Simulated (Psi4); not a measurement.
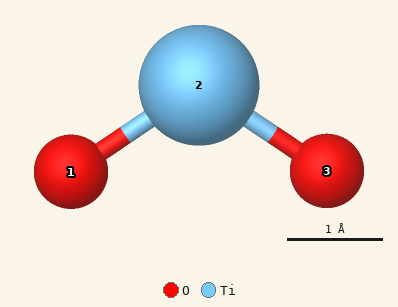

Fig. 1: The structure as given in the input (ball-and-stick view, seen on its broad side; atoms are numbered from 1 in the order of the input). Sticks mark near contacts. Bond lengths as drawn: O–Ti 1.63 Å.

## Run report: TiO₂, property calculation

System: TiO₂.
Method: M06-L/def2-QZVPP, RKS (Psi4 1.11).

The geometry comes from this level: PBE0-D4/def2-TZVP.

## Input file (input.in)
```
memory 1.6 GB

molecule m {
  0 1
  O      0.921000     0.928800     0.444600
  Ti     0.135000    -0.492000     0.331600
  O     -1.056100    -0.436800    -0.776200
  symmetry c1
}

set puream true
set scf_type df
set dft_radial_points 99
set dft_spherical_points 590

energy_value, wavefunction = energy('m06-l/def2-QZVPP', return_wfn=True)
oeprop(wavefunction, 'DIPOLE', 'QUADRUPOLE', 'MULLIKEN_CHARGES', 'LOWDIN_CHARGES')
print_variables()
```

Command:
```bash
psi4 -n 1 input.in input.out
```

## Output
```
Psi4 1.11 release

   => Loading Basis Set <=

    Name: DEF2-QZVPP
    Role: ORBITAL
    Keyword: BASIS

         ---------------------------------------------------------
                                   SCF
                              RKS Reference
                        1 Threads,   1525 MiB Core
         ---------------------------------------------------------

  ==> Geometry <==

    Molecular point group: c1
    Full point group: Cs

    Geometry (in Angstrom), charge = 0, multiplicity = 1:

       Center              X                  Y                   Z               Mass
    ------------   -----------------  -----------------  -----------------  -----------------
         O            0.851224613707     1.179512885962    -0.000000000000    15.994914619570
         TI           0.193941017974    -0.309518985685    -0.000000000000    47.947941980000
         O           -1.432601438687    -0.251668085266     0.000000000000    15.994914619570

  Running in c1 symmetry.

  Rotational constants: A =      1.05458  B =      0.29018  C =      0.22756 [cm^-1]
  Rotational constants: A =  31615.64613  B =   8699.23450  C =   6822.09436 [MHz]
  Nuclear repulsion =  127.009919010096411

  Charge       = 0
  Multiplicity = 1
  Electrons    = 38
  Nalpha       = 19
  Nbeta        = 19

  ==> Algorithm <==

  SCF Algorithm Type is DF.
  DIIS enabled.
  MOM disabled.
  Fractional occupation disabled.
  Guess Type is SAD.
  Energy threshold   = 1.00e-06
  Density threshold  = 1.00e-06
  Integral threshold = 1.00e-12

  ==> Primary Basis <==

  Basis Set: DEF2-QZVPP
    Blend: DEF2-QZVPP
    Number of shells: 61
    Number of basis functions: 207
    Number of Cartesian functions: 263
    Spherical Harmonics?: true
    Max angular momentum: 4

  ==> DFT Potential <==

   => LibXC <=

    Version 7.1.2

   => Composite Functional: M06-L <=

    M06-L Meta-GGA XC Functional

    Deriv               =              1
    GGA                 =           TRUE
    Meta                =           TRUE

    Exchange Hybrid     =          FALSE
    MP2 Hybrid          =          FALSE

   => Exchange Functionals <=

    1.0000   XC_MGGA_X_M06_L

   => Correlation Functionals <=

    1.0000   XC_MGGA_C_M06_L

   => LibXC Density Thresholds  <==

    XC_MGGA_C_M06_L:  1.00E-12
    XC_MGGA_X_M06_L:  1.00E-15

   => Molecular Quadrature <=

    Radial Scheme          =       TREUTLER
    Pruning Scheme         =           NONE
    Nuclear Scheme         =       TREUTLER

    Blocking Scheme        =         OCTREE
    BS radius alpha        =              1
    Pruning alpha          =              1
    Radial Points          =             99
    Spherical Points       =            590
    Total Points           =         171072
    Total Blocks           =           1358
    Max Points             =            256
    Max Functions          =            201
    Weights Tolerance      =       1.00E-15

   => Loading Basis Set <=

    Name: (DEF2-QZVPP AUX)
    Role: JKFIT
    Keyword: DF_BASIS_SCF

  ==> Integral Setup <==

  DFHelper Memory: AOs need 0.145 GiB; user supplied 0.145 GiB.
  SCF_SUBTYPE=INCORE selected. In-core MEM_DF algorithm will be used.
  Using in-core AOs.

  ==> MemDFJK: Density-Fitted J/K Matrices <==

    J tasked:                   Yes
    K tasked:                    No
    wK tasked:                   No
    Memory [MiB]:               148
    Algorithm:                 Core
    Schwarz Cutoff:           1E-12
    Mask sparsity (%):       1.9184
    Fitting Condition:        1E-10

   => Auxiliary Basis Set <=

  Basis Set: (DEF2-QZVPP AUX)
    Blend: DEF2-UNIVERSAL-JKFIT
    Number of shells: 108
    Number of basis functions: 418
    Number of Cartesian functions: 563
    Spherical Harmonics?: true
    Max angular momentum: 6

  Cached 50.0% of DFT collocation blocks in 0.946 [GiB].

  Minimum eigenvalue in the overlap matrix is 1.8073276282E-04.
  Reciprocal condition number of the overlap matrix is 3.0280738898E-05.
    Using symmetric orthogonalization.

  ==> Pre-Iterations <==

  SCF Guess: Superposition of Atomic Densities via on-the-fly atomic UHF (no occupation information).

   -------------------------
    Irrep   Nso     Nmo
   -------------------------
     A        207     207
   -------------------------
    Total     207     207
   -------------------------

  ==> Iterations <==

                           Total Energy        Delta E     RMS |[F,P]|

   @DF-RKS iter SAD:  -999.08110799876147   -9.99081e+02   0.00000e+00
   @DF-RKS iter   1:  -999.28778541675342   -2.06677e-01   6.95979e-03 ADIIS/DIIS
   @DF-RKS iter   2:  -980.06223537639016    1.92256e+01   3.11010e-02 ADIIS/DIIS
   @DF-RKS iter   3:  -998.00412713887465   -1.79419e+01   9.50294e-03 ADIIS/DIIS
   @DF-RKS iter   4:  -999.96456394011943   -1.96044e+00   1.51115e-03 ADIIS/DIIS
   @DF-RKS iter   5: -1000.00589168966587   -4.13277e-02   4.00681e-04 ADIIS/DIIS
   @DF-RKS iter   6: -1000.00787281823523   -1.98113e-03   2.05392e-04 ADIIS/DIIS
   @DF-RKS iter   7: -1000.00823993452514   -3.67116e-04   1.05304e-04 ADIIS/DIIS
   @DF-RKS iter   8: -1000.00810516348668    1.34771e-04   1.36754e-04 ADIIS/DIIS
   @DF-RKS iter   9: -1000.00841989606965   -3.14733e-04   2.73732e-05 DIIS
   @DF-RKS iter  10: -1000.00843020671334   -1.03106e-05   7.92641e-06 DIIS
   @DF-RKS iter  11: -1000.00843097712141   -7.70408e-07   3.24098e-06 DIIS
   @DF-RKS iter  12: -1000.00843114110694   -1.63986e-07   2.48552e-07 DIIS
  Energy and wave function converged.

  ==> Post-Iterations <==

   Electrons on quadrature grid:
      Ntotal   =   38.0000001100 ; deviation = 1.100e-07

    Orbital Energies [Eh]
    ---------------------

    Doubly Occupied:

       1A   -178.400032     2A    -19.785463     3A    -18.913687
       4A    -18.913672     5A    -16.439338     6A    -16.439198
       7A    -16.434751     8A     -2.324662     9A     -1.440019
      10A     -1.439377    11A     -1.430687    12A     -0.823210
      13A     -0.808138    14A     -0.293028    15A     -0.281922
      16A     -0.276733    17A     -0.260930    18A     -0.246975
      19A     -0.212587

    Virtual:

      20A     -0.098086    21A     -0.087291    22A     -0.078130
      23A     -0.022342    24A      0.002402    25A      0.003105
      26A      0.010121    27A      0.031281    28A      0.033735
      29A      0.064175    30A      0.074354    31A      0.089232
      32A      0.089262    33A      0.103509    34A      0.106630
      35A      0.109027    36A      0.155953    37A      0.169176
      38A      0.268606    39A      0.283856    40A      0.322243
      41A      0.345533    42A      0.349536    43A      0.355610
      44A      0.365872    45A      0.382178    46A      0.387757
      47A      0.418379    48A      0.420670    49A      0.421515
      50A      0.432266    51A      0.443086    52A      0.463365
      53A      0.515562    54A      0.583554    55A      0.642733
      56A      0.652489    57A      0.705604    58A      0.739841
      59A      0.762977    60A      0.940350    61A      0.946269
      62A      0.978090    63A      0.985739    64A      0.996068
      65A      1.039859    66A      1.063401    67A      1.087204
      68A      1.103558    69A      1.118219    70A      1.123361
      71A      1.125755    72A      1.164406    73A      1.200717
      74A      1.268215    75A      1.283540    76A      1.303545
      77A      1.317879    78A      1.398269    79A      1.455685
      80A      1.461195    81A      1.468454    82A      1.481957
      83A      1.492913    84A      1.500672    85A      1.530408
      86A      1.582888    87A      1.613848    88A      1.641883
      89A      1.671292    90A      1.682662    91A      1.729768
      92A      1.755346    93A      1.783831    94A      1.787816
      95A      2.061470    96A      2.165208    97A      2.271183
      98A      2.287810    99A      2.302197   100A      2.381813
     101A      2.672001   102A      2.699952   103A      3.238733
     104A      3.252990   105A      3.273298   106A      3.325724
     107A      3.357586   108A      3.369577   109A      3.385256
     110A      3.389397   111A      3.394591   112A      3.396516
     113A      3.420299   114A      3.484637   115A      3.527829
     116A      3.629355   117A      3.682261   118A      3.693336
     119A      3.804900   120A      3.826203   121A      3.836336
     122A      4.050092   123A      4.103088   124A      4.112082
     125A      4.124198   126A      4.164796   127A      4.228959
     128A      4.391305   129A      4.397076   130A      4.417675
     131A      4.423835   132A      4.444869   133A      4.549033
     134A      4.563151   135A      4.593417   136A      4.644450
     137A      4.704099   138A      5.000128   139A      5.008013
     140A      5.118040   141A      5.180784   142A      5.362201
     143A      5.372044   144A      5.375837   145A      5.486502
     146A      5.487285   147A      5.862587   148A      5.879227
     149A      6.000109   150A      6.069559   151A      6.328972
     152A      6.376317   153A      6.636370   154A      6.753391
     155A      6.763798   156A      8.166674   157A      9.230806
     158A      9.238278   159A      9.243787   160A      9.245439
     161A      9.245748   162A      9.246603   163A      9.247294
     164A      9.252997   165A      9.300146   166A      9.308801
     167A      9.336867   168A      9.344883   169A      9.523692
     170A      9.525700   171A      9.590712   172A      9.623075
     173A      9.626699   174A      9.779357   175A     11.305501
     176A     11.332822   177A     11.336614   178A     11.363401
     179A     11.439151   180A     11.473085   181A     11.499607
     182A     11.553077   183A     11.831267   184A     11.848741
     185A     11.882334   186A     11.902110   187A     11.904303
     188A     12.031454   189A     12.439362   190A     12.459889
     191A     12.480109   192A     12.535440   193A     12.701786
     194A     12.736867   195A     12.747450   196A     12.844157
     197A     12.937907   198A     12.942907   199A     13.646143
     200A     14.146659   201A     24.602995   202A     47.857543
     203A     48.240223   204A     81.914433   205A    254.988781
     206A    255.404726   207A    516.079779

    Final Occupation by Irrep:
              A
    DOCC [    19 ]
    NA   [    19 ]
    NB   [    19 ]

  @DF-RKS Final Energy: -1000.00843114110694

   => Energetics <=

    Nuclear Repulsion Energy =            127.0099190100964108
    One-Electron Energy =               -1626.3856576293349008
    Two-Electron Energy =                 558.7010298953741767
    DFT Exchange-Correlation Energy =     -59.3337224172426048
    Empirical Dispersion Energy =           0.0000000000000000
    VV10 Nonlocal Energy =                  0.0000000000000000
    Total Energy =                      -1000.0084311411069393

Computation Completed

Properties will be evaluated at   0.000000,   0.000000,   0.000000 [a0]

Properties computed using the SCF density matrix

 Multipole Moments:

 ------------------------------------------------------------------------------------
     Multipole            Electronic (a.u.)      Nuclear  (a.u.)        Total (a.u.)
 ------------------------------------------------------------------------------------

 L = 1.  Multiply by 2.5417464519 to convert [e a0] to [Debye]
 Dipole X            :          2.1295335           -0.7262448            1.4032887
 Dipole Y            :         -3.3988631            1.1590460           -2.2398171
 Dipole Z            :          0.0000000            0.0000000            0.0000000
 Magnitude           :                                                    2.6431042

 ------------------------------------------------------------------------------------

	total time  =         23 seconds =       0.38 minutes

Properties will be evaluated at   0.000000,   0.000000,   0.000000 [a0]
OEProp: No title given, name of density matrix used for the following properties is 'SCF density'

 Multipole Moments:

 ------------------------------------------------------------------------------------
     Multipole            Electronic (a.u.)      Nuclear  (a.u.)        Total (a.u.)
 ------------------------------------------------------------------------------------

 L = 1.  Multiply by 2.5417464519 to convert [e a0] to [Debye]
 Dipole X            :          2.1295335           -0.7262448            1.4032887
 Dipole Y            :         -3.3988631            1.1590460           -2.2398171
 Dipole Z            :          0.0000000            0.0000000            0.0000000
 Magnitude           :                                                    2.6431042

 L = 2.  Multiply by 1.3450342976 to convert [e a0^2] to [Debye ang]
 Quadrupole XX       :       -106.1006281           82.2877983          -23.8128298
 Quadrupole XY       :        -38.7237819           34.2677178           -4.4560642
 Quadrupole XZ       :         -0.0000000           -0.0000000           -0.0000000
 Quadrupole YY       :        -68.5765042           49.0819429          -19.4945613
 Quadrupole YZ       :         -0.0000000           -0.0000000           -0.0000000
 Quadrupole ZZ       :        -16.1243926            0.0000000          -16.1243926
 Traceless XX        :        -42.5001198           38.4978846           -4.0022352
 Traceless YY        :         -4.9759959            5.2920291            0.3160332
 Traceless ZZ        :         47.4761157          -43.7899137            3.6862020

 ------------------------------------------------------------------------------------
  Mulliken Charges: (a.u.)
   Center  Symbol    Alpha    Beta     Spin     Total
       1     O     4.33309  4.33309  0.00000 -0.66618
       2    TI    10.33383 10.33383  0.00000  1.33234
       3     O     4.33308  4.33308  0.00000 -0.66616

   Total alpha = 19.00000, Total beta = 19.00000, Total charge =  0.00000

  Lowdin Charges: (a.u.)
   Center  Symbol    Alpha    Beta     Spin     Total
       1     O     3.94357  3.94357  0.00000  0.11287
       2    TI    11.11289 11.11289  0.00000 -0.22579
       3     O     3.94354  3.94354  0.00000  0.11292

  Total alpha = 19.00000, Total beta = 19.00000, Total charge =  0.00000

  Variable Map:
  ----------------------------------------------------------------------------
  "CURRENT ENERGY"              =>   -1000.008431141107
  "CURRENT REFERENCE ENERGY"    =>   -1000.008431141107
  "DD SOLVATION ENERGY"         =>       0.000000000000
  "DFT FUNCTIONAL TOTAL ENERGY" =>   -1000.008431141107
  "DFT TOTAL ENERGY"            =>   -1000.008431141107
  "DFT VV10 ENERGY"             =>       0.000000000000
  "DFT XC ENERGY"               =>     -59.333722417243
  "GRID ELECTRONS ALPHA"        =>      19.000000055025
  "GRID ELECTRONS BETA"         =>      19.000000055025
  "GRID ELECTRONS TOTAL"        =>      38.000000110049
  "NUCLEAR REPULSION ENERGY"    =>     127.009919010096
  "ONE-ELECTRON ENERGY"         =>   -1626.385657629335
  "PCM POLARIZATION ENERGY"     =>       0.000000000000
  "PE ENERGY"                   =>       0.000000000000
  "SCF ITERATION ENERGY"        =>   -1000.008431141107
  "SCF ITERATIONS"              =>      12.000000000000
  "SCF TOTAL ENERGY"            =>   -1000.008431141107
  "TWO-ELECTRON ENERGY"         =>     558.701029895374
  "XC GRID RADIAL POINTS"       =>      99.000000000000
  "XC GRID SPHERICAL POINTS"    =>     590.000000000000
  "XC GRID TOTAL POINTS"        =>  171072.000000000000

  Array Variable Map:
  ----------------------------------------------------------------------------
  "CURRENT DIPOLE"              =>       1.403288666192 ... 0.000000000001 1 by 3
  "DIPOLE"                      =>       1.403288666192 ... 0.000000000001 1 by 3
  "QUADRUPOLE"                  =>     -23.812829792615 ... -16.124392574635 1 by 6
  "SCF DIPOLE"                  =>       1.403288666192 ... 0.000000000001 1 by 3
  "SCF TOTAL ENERGIES"          =>    -999.081107998761 ... -1000.008431141107 1 by 13

    Psi4 run time: 0:00:23.05
```

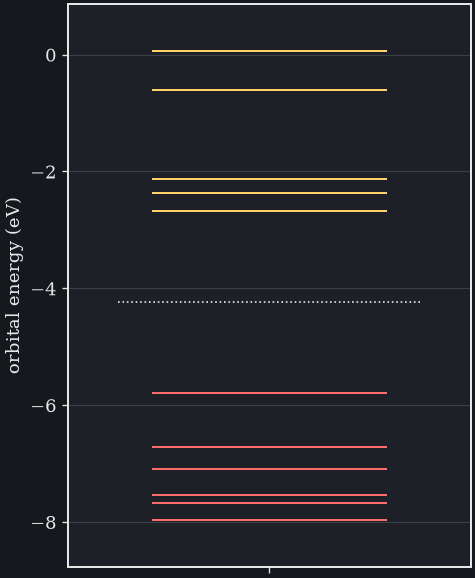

Fig. 2: Orbital energies near the frontier; the dotted line parts filled from empty levels, and levels within 0.02 eV of each other stand side by side. Highest filled −5.78 eV, lowest empty −2.67 eV, 3.11 eV apart.

## Results in brief

```tsv
quantity	value
outcome	converged
total energy	−1000.008431 hartree
basis functions	207
HOMO	−5.78 eV
LUMO	−2.67 eV
dipole moment	6.72 D
hardware	1 thread of Intel Xeon (Granite Rapids), 16 GiB of memory available, shared host
wall time	24 s
peak memory	1.4 GiB
```
